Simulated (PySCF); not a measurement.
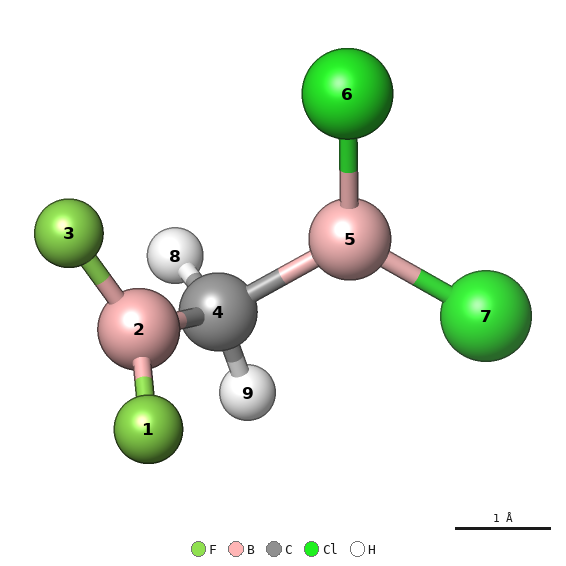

Orthographic view with a scale bar. Geometry: a frame of a GFN2-xTB molecular-dynamics simulation, not a minimum.

Write Cartesian coordinates in Å in the frame of the picture: x to the right, y up, z towards the viewer, origin at the mean of the atomic positions.

```xyz
9
CH2B2Cl2F2
F   -0.99  -1.48   1.40
B   -1.09  -0.43   0.66
F   -1.83   0.59   1.12
C   -0.25  -0.24  -0.58
B    1.13   0.53  -0.20
Cl   1.11   2.06   0.71
Cl   2.57  -0.29  -0.59
H   -0.71   0.35  -1.33
H    0.06  -1.09  -1.18
```

Timing: the PBE0/pcSseg-1 NMR shielding run behind this (9 atoms in its input) took 27 s on one thread (processor not recorded).
